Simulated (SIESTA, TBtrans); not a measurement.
## Green-function transport: 17 atomic layers of GaSb(001), Sb-terminated, between W(100) leads (relaxed at zero bias, lead layers held)

Aim: how much does the transmission of 17 atomic layers of GaSb(001), Sb-terminated, between W(100) leads (relaxed at zero bias, lead layers held) hang on the level of theory, and what does each level cost? The current runs along the third cell vector; the first and last atoms are layers of the leads.

Method: PBE, numerical atomic orbitals (DZP), PseudoDojo norm-conserving files converted to PSML; other levels are named step by step, in the first sound run; inputs show where later runs differ, in SIESTA 5.4.2 and TBtrans 5.4.2.

### 1. Set-up

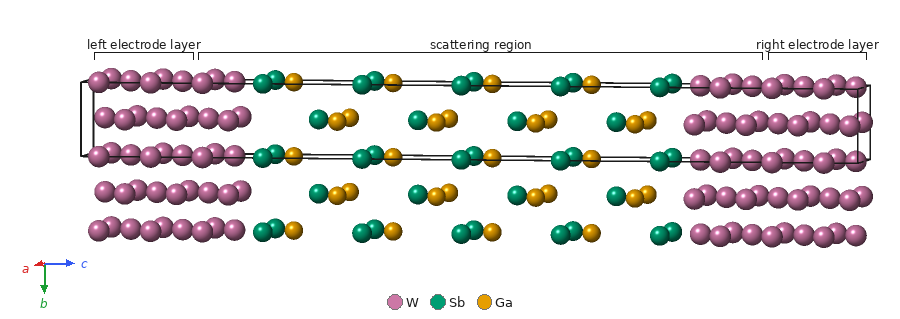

The cell as given, from the side, with the c axis across the page (tungsten pink, antimony teal, gallium orange). 1×2×1 cells are drawn. Some periodic images of atoms are drawn too.

The cell holds 43 atoms: 26 W, 9 Sb and 8 Ga. Cell: a = 4.497 Å, b = 4.497 Å, c = 47.695 Å, α = 90.0°, β = 90.0°, γ = 90.0°. Regions: left electrode layer, 8 atoms (8 W); scattering region, 27 atoms (10 W, 9 Sb and 8 Ga); right electrode layer, 8 atoms (8 W). The structure's axis is c.

### 2. Relaxation with the leads held

Contact distances set the coupling to the leads, so they are relaxed before any transport step; the lead layers are held so that they stay copies of the electrode cell.

RELAX.fdf

```
SystemLabel RELAX
NumberOfAtoms 43
NumberOfSpecies 3
%block ChemicalSpeciesLabel
  1 74 W
  2 51 Sb
  3 31 Ga
%endblock ChemicalSpeciesLabel
LatticeConstant 1.0 Ang
%block LatticeVectors
  4.497199 0.000000 0.000000
  0.000000 4.497199 0.000000
  0.000000 0.000000 47.694821
%endblock LatticeVectors
AtomicCoordinatesFormat Ang
%block AtomicCoordinatesAndAtomicSpecies
  0.000000 0.000000 0.795000 1
  2.248600 2.248600 0.795000 1
  2.248600 0.000000 2.385000 1
  0.000000 2.248600 2.385000 1
  0.000000 0.000000 3.975000 1
  2.248600 2.248600 3.975000 1
  2.248600 0.000000 5.565000 1
  0.000000 2.248600 5.565000 1
  0.000000 0.000000 7.155000 1
  2.248600 2.248600 7.155000 1
  2.248600 0.000000 8.745000 1
  0.000000 2.248600 8.745000 1
  0.000000 0.000000 10.864410 2
  2.248600 0.000000 12.387910 3
  2.248600 2.248600 13.911410 2
  0.000000 2.248600 15.434910 3
  0.000000 0.000000 16.958410 2
  2.248600 0.000000 18.481910 3
  2.248600 2.248600 20.005410 2
  0.000000 2.248600 21.528910 3
  0.000000 0.000000 23.052410 2
  2.248600 0.000000 24.575910 3
  2.248600 2.248600 26.099410 2
  0.000000 2.248600 27.622910 3
  0.000000 0.000000 29.146410 2
  2.248600 0.000000 30.669910 3
  2.248600 2.248600 32.193410 2
  0.000000 2.248600 33.716910 3
  0.000000 0.000000 35.240410 2
  2.248600 0.000000 37.359821 1
  0.000000 2.248600 37.359821 1
  0.000000 0.000000 38.949821 1
  2.248600 2.248600 38.949821 1
  2.248600 0.000000 40.539821 1
  0.000000 2.248600 40.539821 1
  0.000000 0.000000 42.129821 1
  2.248600 2.248600 42.129821 1
  2.248600 0.000000 43.719821 1
  0.000000 2.248600 43.719821 1
  0.000000 0.000000 45.309821 1
  2.248600 2.248600 45.309821 1
  2.248600 0.000000 46.899821 1
  0.000000 2.248600 46.899821 1
%endblock AtomicCoordinatesAndAtomicSpecies
XC.Functional GGA
XC.Authors PBE
PAO.BasisSize DZP
PAO.EnergyShift 0.01 Ry
PAO.SplitNorm 0.15
Mesh.Cutoff 200 Ry
ElectronicTemperature 1200 K
Spin non-polarized
MaxSCFIterations 100
SCF.MustConverge false
SCF.DM.Tolerance 0.001
SCF.H.Tolerance 0.01 eV
SCF.Mixer.Method Pulay
SCF.Mixer.Weight 0.1
SCF.Mixer.History 8
WriteMullikenPop 1
%block kgrid.MonkhorstPack
  3 0 0 0.0
  0 3 0 0.0
  0 0 1 0.0
%endblock kgrid.MonkhorstPack
MD.TypeOfRun Broyden
MD.Steps 14
MD.MaxForceTol 0.1 eV/Ang
MD.MaxDispl 0.15 Ang
Geometry.Must.Converge false
WriteForces true
WriteMDXmol true
%block Geometry.Constraints
  atom [1 -- 8]
  atom [36 -- 43]
%endblock Geometry.Constraints
```

The run is started by

```console
OMP_NUM_THREADS=1 mpirun -n 4 siesta RELAX.fdf > relax.out
```

What it wrote:

```text
[set-up: chosen lines alone; mixer, timer, moment and ruler lines and repeats of a warning are left out throughout]
                           *  WELCOME TO SIESTA  *
reinit: Reading from file RELAX.fdf
reinit: System Label: RELAX
Semicore shell(s) with  8 electrons included in the valence for W
Semicore shell(s) with 10 electrons included in the valence for Sb
Semicore shell(s) with 10 electrons included in the valence for Ga
%block PAO.Basis                 # Define Basis set
# WARNING: This information might be incomplete!
W                     5                    # Species label, number of l-shells
 n=5   0   1                         # n, l, Nzeta
   2.777
   1.000
 n=6   0   2                         # n, l, Nzeta
   6.681      4.937
   1.000      1.000
 n=5   1   1                         # n, l, Nzeta
   3.293
   1.000
 n=6   1   1                         # n, l, Nzeta
   6.681
   1.000
 n=5   2   2                         # n, l, Nzeta
   5.647      3.913
   1.000      1.000
Sb                    4                    # Species label, number of l-shells
 n=5   0   2                         # n, l, Nzeta
   5.307      3.824
   1.000      1.000
 n=5   1   2                         # n, l, Nzeta
   6.817      4.987
   1.000      1.000
 n=4   2   1                         # n, l, Nzeta
   3.101
   1.000
 n=5   2   1                         # n, l, Nzeta
   6.817
   1.000
Ga                    4                    # Species label, number of l-shells
 n=4   0   2                         # n, l, Nzeta
   5.761      4.135
   1.000      1.000
 n=4   1   2                         # n, l, Nzeta
   7.969      5.866
   1.000      1.000
 n=3   2   1                         # n, l, Nzeta
   3.094
   1.000
 n=4   2   1                         # n, l, Nzeta
   7.969
   1.000
%endblock PAO.Basis
siesta: System type = bulk
initatomlists: Number of atoms, orbitals, and projectors:     43   800  1138
redata: Spin configuration                          = none
redata: Mesh Cutoff                                 =   200.0000 Ry
redata: Max. number of SCF Iter                     =      100
Total number of electrons:   603.000000
siesta: k-grid: Number of k-points = 5
  [ 1 -- 8 ]
  [ 36 -- 43 ]
                        Begin Broyden opt. move =      0
Attempting to read DM from file... Failed...
InitMesh: MESH = 40 x 40 x 432 = 691200
InitMesh: Mesh cutoff (required, used) =   200.000   218.644 Ry
[...]
iscf     Eharris(eV)        E_KS(eV)     FreeEng(eV)     dDmax    Ef(eV) dHmax(eV)
   scf:    1   -91595.460461   -92235.562362   -92236.374117  1.060117 -2.503829114.974053
   scf:    2   378082.808520    60307.886234    60305.795217  3.679098 -6.770903**********
   scf:    3   -84170.685409   -92283.964483   -92284.507715  3.759165 -2.975752111.199214
   scf:    4   -92558.426306   -92477.328979   -92477.875896  0.194580 -2.870537 56.306616
   scf:    5   -92534.758406   -92510.129802   -92510.669470  0.068987 -2.886189 39.065279
   scf:    6   -92516.747266   -92516.097130   -92516.667642  0.058606 -2.908552 33.796412
   scf:    7   -92536.408590   -92533.855089   -92534.520487  0.112520 -2.985209 12.159407
   scf:    8   -92524.217229   -92533.474962   -92534.210136  0.102488 -3.185660 15.321785
   scf:    9   -92517.753024   -92537.858927   -92538.464307  0.108964 -3.457110 10.819485
   scf:   10   -92543.040959   -92542.195725   -92542.847675  0.040627 -3.435016  5.942853
   scf:   11   -92533.028626   -92539.681715   -92540.402580  0.059048 -3.412176 11.552633
   scf:   12   -92540.488509   -92542.657915   -92543.313025  0.052212 -3.399673  3.567538
[... 131 or more further cycles, with the geometry moves between them ...]
   scf:    5   -92533.707281   -92539.951183   -92540.530285  0.053529 -3.356881 13.712947
   scf:    6   -92543.554204   -92542.553978   -92543.148460  0.029653 -3.357651  8.906622
   scf:    7   -92543.237137   -92542.934327   -92543.530206  0.003896 -3.363715  7.620623
   scf:    8   -92543.376134   -92543.163546   -92543.760050  0.001689 -3.368156  6.920720
   scf:    9   -92544.226819   -92543.777193   -92544.375815  0.004795 -3.386447  4.150204
   scf:   10   -92543.985438   -92543.887342   -92544.486507  0.001305 -3.392052  3.369692
   scf:   11   -92544.083649   -92544.081961   -92544.685057  0.004470 -3.414116  0.225031
   scf:   12   -92544.083440   -92544.082798   -92544.685809  0.000719 -3.414258  0.160759
   scf:   13   -92544.083879   -92544.083519   -92544.686445  0.001731 -3.414100  0.072850
   scf:   14   -92544.083623   -92544.083598   -92544.686534  0.000249 -3.414240  0.038199
   scf:   15   -92544.083465   -92544.083542   -92544.686554  0.000385 -3.414256  0.016362
   scf:   16   -92544.083604   -92544.083577   -92544.686565  0.000127 -3.414250  0.009595
SCF Convergence by DM+H criterion
max |DM_out - DM_in|         :     0.0001265172
max |H_out - H_in|      (eV) :     0.0095953495
SCF cycle converged after 16 iterations
[...]
siesta: E_KS(eV) =           -92544.0836
[...]
Max    0.069015    constrained
[...]
outcoor: Relaxed atomic coordinates (Ang):
[...]
siesta: Final energy (eV):
siesta:  Band Struct. =  -16513.927138
siesta:       Kinetic =   40970.805397
siesta:       Hartree =  194250.752506
siesta:         Edftu =       0.000000
siesta:       Eso     =       0.000000
siesta:    Ext. field =       0.000000
siesta:         Exch. =  -20481.005724
siesta:         Corr. =   -1347.179966
siesta:     Bulk bias =       0.000000
siesta:   Exch.-corr. =  -21828.185690
siesta:  Ion-electron = -431607.295884
siesta:       Ion-ion =  125669.840095
siesta:       Ekinion =       0.000000
siesta: D3 dispersion =       0.000000
siesta:         Total =  -92544.083577
siesta:         Fermi =      -3.414250
[...]
WARNING: BASIS_ENTHALPY and BASIS_HARRIS_ENTHALPY files are deprecated. They will be removed in future releases.
[...]
Job completed
Job completed
```

Elapsed: 18 min, on 4 MPI ranks of Arm Neoverse V1, shared host; peak memory 1.4 GiB.

The steps of the relaxation:

```
step  energy less that of the first step (eV)
   1                                   0.0000
   2                                  -0.2457
   3                                  -0.7693
   4                                  -0.9353
   5                                  -0.9685
   6                                  -1.0174
   7                                  -1.0396
   8                                  -1.0523
   9                                  -1.0647
  10                                  -1.0576
```

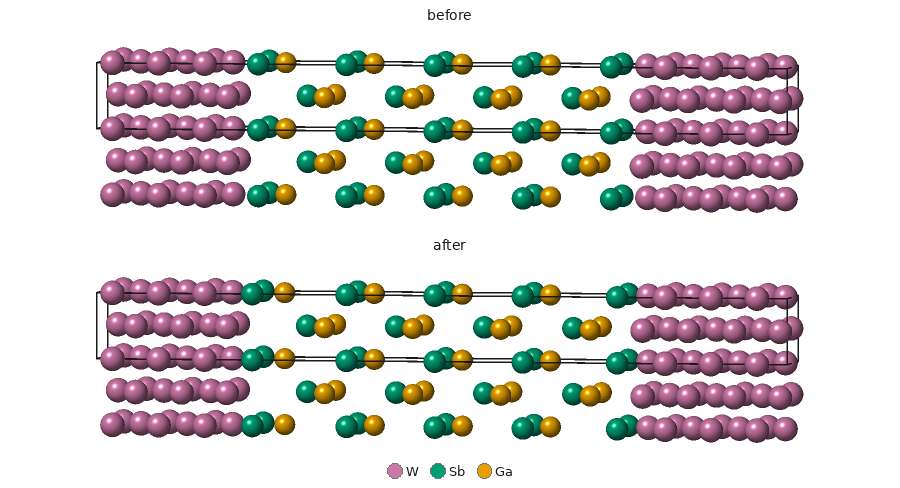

The structure before and after the relaxation, drawn at the same scale.

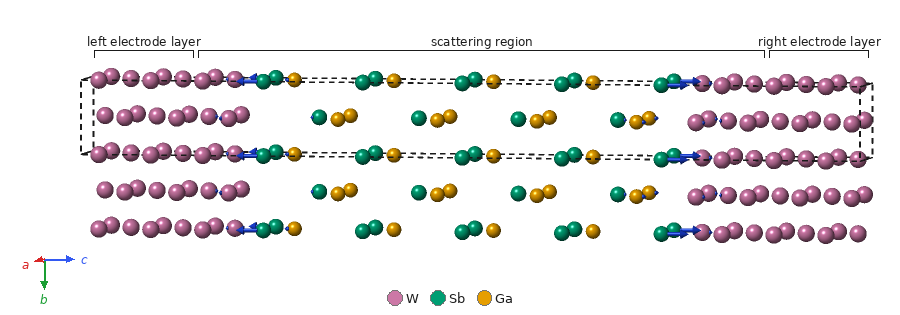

Displacements in the relaxation, exaggerated; the longest in the cell stands for 0.42 Å. 1×2×1 cells are drawn. Some periodic images of atoms are drawn too.

The atoms that moved most (Å):

```
atom     dx     dy      dz  length
Sb13  0.000  0.000  -0.417   0.417
Sb29  0.000  0.000   0.415   0.415
Ga14  0.000  0.000  -0.079   0.079
Ga28  0.000  0.000   0.077   0.077
 W30  0.000  0.000   0.068   0.068
 W12  0.000  0.000  -0.064   0.064
Sb27  0.000  0.000   0.053   0.053
Sb15  0.000  0.000  -0.052   0.052
```

Numbers from this step:

```
free energy                            : -92544.6866 eV
Fermi energy                           : -3.414 eV
orbitals                               : 800
largest force component on a free atom : 0.06902 eV/Å
geometry steps                         : 11
```

The path lists 10 of the run's 11 geometries; the energy of the last one is missing from the table. From the first geometry to the last the energy changes by -1.07 eV.

### 3. Bulk run of the lead

This step: PBE, numerical atomic orbitals (DZP), PseudoDojo norm-conserving files converted to PSML; periodic bulk run (SIESTA 5.4.2).

System of this step: principal layer of the lead. The cell holds 8 atoms: 8 W. Cell: a = 4.497 Å, b = 4.497 Å, c = 6.360 Å, α = 90.0°, β = 90.0°, γ = 90.0°. The structure's axis is c.

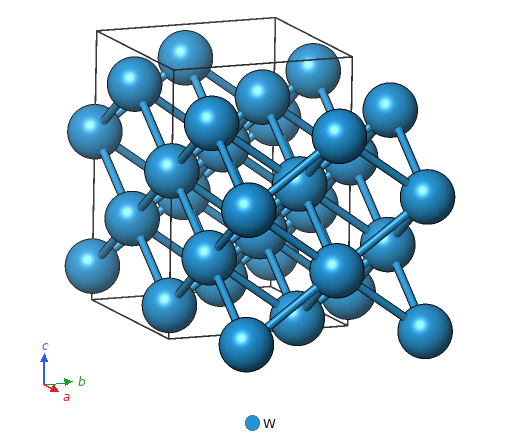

The cell of this step (tungsten blue). 2×1×1 cells are drawn. Some periodic images of atoms are drawn too.

The half-infinite leads enter through self-energies, which come from the Hamiltonian of one bulk principal layer. This run also gives the lead's Fermi level, to which the junction is matched.

ELEC.fdf

```
SystemLabel ELEC
NumberOfAtoms 8
NumberOfSpecies 3
%block ChemicalSpeciesLabel
  1 74 W
  2 51 Sb
  3 31 Ga
%endblock ChemicalSpeciesLabel
LatticeConstant 1.0 Ang
%block LatticeVectors
  4.497199 0.000000 0.000000
  0.000000 4.497199 0.000000
  0.000000 0.000000 6.360000
%endblock LatticeVectors
AtomicCoordinatesFormat Ang
%block AtomicCoordinatesAndAtomicSpecies
  0.000000 0.000000 0.795000 1
  2.248600 2.248600 0.795000 1
  2.248600 0.000000 2.385000 1
  0.000000 2.248600 2.385000 1
  0.000000 0.000000 3.975000 1
  2.248600 2.248600 3.975000 1
  2.248600 0.000000 5.565000 1
  0.000000 2.248600 5.565000 1
%endblock AtomicCoordinatesAndAtomicSpecies
XC.Functional GGA
XC.Authors PBE
PAO.BasisSize DZP
PAO.EnergyShift 0.01 Ry
PAO.SplitNorm 0.15
Mesh.Cutoff 300 Ry
ElectronicTemperature 300 K
Spin non-polarized
MaxSCFIterations 200
SCF.MustConverge true
SCF.DM.Tolerance 0.0001
SCF.H.Tolerance 0.001 eV
SCF.Mixer.Method Pulay
SCF.Mixer.Weight 0.05
SCF.Mixer.History 10
WriteMullikenPop 1
%block kgrid.MonkhorstPack
  6 0 0 0.0
  0 6 0 0.0
  0 0 16 0.0
%endblock kgrid.MonkhorstPack
Diag.ParallelOverK true
TS.HS.Save true
TS.DE.Save true
```

The run is started by

```console
OMP_NUM_THREADS=1 mpirun -n 4 siesta ELEC.fdf > periodic.lead.out
```

What it wrote:

```text
[set-up: chosen lines alone; mixer, timer, moment and ruler lines and repeats of a warning are left out throughout]
                           *  WELCOME TO SIESTA  *
reinit: Reading from file ELEC.fdf
reinit: System Label: ELEC
Semicore shell(s) with  8 electrons included in the valence for W
Semicore shell(s) with 10 electrons included in the valence for Sb
Semicore shell(s) with 10 electrons included in the valence for Ga
%block PAO.Basis                 # Define Basis set
# WARNING: This information might be incomplete!
W                     5                    # Species label, number of l-shells
 n=5   0   1                         # n, l, Nzeta
   2.777
   1.000
 n=6   0   2                         # n, l, Nzeta
   6.681      4.937
   1.000      1.000
 n=5   1   1                         # n, l, Nzeta
   3.293
   1.000
 n=6   1   1                         # n, l, Nzeta
   6.681
   1.000
 n=5   2   2                         # n, l, Nzeta
   5.647      3.913
   1.000      1.000
Sb                    4                    # Species label, number of l-shells
 n=5   0   2                         # n, l, Nzeta
   5.307      3.824
   1.000      1.000
 n=5   1   2                         # n, l, Nzeta
   6.817      4.987
   1.000      1.000
 n=4   2   1                         # n, l, Nzeta
   3.101
   1.000
 n=5   2   1                         # n, l, Nzeta
   6.817
   1.000
Ga                    4                    # Species label, number of l-shells
 n=4   0   2                         # n, l, Nzeta
   5.761      4.135
   1.000      1.000
 n=4   1   2                         # n, l, Nzeta
   7.969      5.866
   1.000      1.000
 n=3   2   1                         # n, l, Nzeta
   3.094
   1.000
 n=4   2   1                         # n, l, Nzeta
   7.969
   1.000
%endblock PAO.Basis
siesta: System type = bulk
initatomlists: Number of atoms, orbitals, and projectors:      8   152   256
redata: Spin configuration                          = none
redata: Mesh Cutoff                                 =   300.0000 Ry
redata: Max. number of SCF Iter                     =      200
Total number of electrons:   112.000000
siesta: k-grid: Number of k-points = 312
Attempting to read DM from file... Failed...
InitMesh: MESH = 48 x 48 x 72 = 165888
InitMesh: Mesh cutoff (required, used) =   300.000   314.848 Ry
[...]
iscf     Eharris(eV)        E_KS(eV)     FreeEng(eV)     dDmax    Ef(eV) dHmax(eV)
   scf:    1   -16476.007935   -16500.896190   -16500.900417  1.044238 -1.955937  5.315237
   scf:    2   -16502.315312   -16501.611034   -16501.615949  0.023557 -2.026431  4.903682
   scf:    3   -16508.234701   -16505.693063   -16505.698401  0.251295 -2.965513  0.025599
   scf:    4   -16505.693938   -16505.694057   -16505.699251  0.006399 -2.942671  0.096520
   scf:    5   -16505.695919   -16505.695063   -16505.700224  0.009257 -2.963990  0.009950
   scf:    6   -16505.695061   -16505.695062   -16505.700224  0.000090 -2.963917  0.010441
   scf:    7   -16505.695079   -16505.695072   -16505.700236  0.000881 -2.967606  0.000272
   scf:    8   -16505.695072   -16505.695072   -16505.700236  0.000012 -2.967636  0.000286
SCF Convergence by DM+H criterion
max |DM_out - DM_in|         :     0.0000118398
max |H_out - H_in|      (eV) :     0.0002859926
SCF cycle converged after 8 iterations
[...]
siesta: E_KS(eV) =           -16505.6951
[...]
Max    0.000010    constrained
[...]
siesta: Final energy (eV):
siesta:  Band Struct. =   -3528.795237
siesta:       Kinetic =    4407.128239
siesta:       Hartree =    1755.997812
siesta:         Edftu =       0.000000
siesta:       Eso     =       0.000000
siesta:    Ext. field =       0.000000
siesta:         Exch. =   -3359.630577
siesta:         Corr. =    -244.122863
siesta:     Bulk bias =       0.000000
siesta:   Exch.-corr. =   -3603.753441
siesta:  Ion-electron =   -8968.700015
siesta:       Ion-ion =  -10096.367668
siesta:       Ekinion =       0.000000
siesta: D3 dispersion =       0.000000
siesta:         Total =  -16505.695072
siesta:         Fermi =      -2.967636
[...]
WARNING: BASIS_ENTHALPY and BASIS_HARRIS_ENTHALPY files are deprecated. They will be removed in future releases.
[...]
Mulliken Atomic Populations:
Atom #   charge [q] valence [e]  Species
     1    -0.000000   14.000000  W
     2     0.000001   13.999999  W
     3    -0.000000   14.000000  W
     4    -0.000000   14.000000  W
     5    -0.000000   14.000000  W
     6     0.000001   13.999999  W
     7    -0.000000   14.000000  W
     8    -0.000000   14.000000  W
--------------------
 Total     0.000000
[...]
Job completed
Job completed
```

It took 26 s on 4 MPI ranks; peak memory 0.88 GiB.

This step gave:

| Quantity | Value |
| --- | --- |
| free energy | -16505.7002 eV |
| Fermi energy | -2.968 eV |
| orbitals | 152 |
| largest coupling past the next principal layer | 0 eV |

SIESTA lists orbital radii in bohr. The longest on the lead's atoms, 6.68 bohr, is 3.54 Å, so two such orbitals overlap up to 7.07 Å; the nearest atoms of layers two apart are 8.26 Å apart. The projectors of the pseudopotentials let the Hamiltonian reach a little farther than the overlap.

The open system couples each principal layer to its neighbours alone. The stored Hamiltonian has no element past the next layer.

(Part 1 of 3 ends here.)

[Logs are printed without paths, hosts, clocks, repeated set-up lines and the standing remarks that a program may print on its own settings, such as how far it seeks lower states.]

[Hosts, paths, dates, database ids (printed as entryN), source tags and the programs' standing remarks are cut or masked in the printed files.]

[The hand estimate by Mott's formula is printed only where it lies within 25 % of the full integral.]
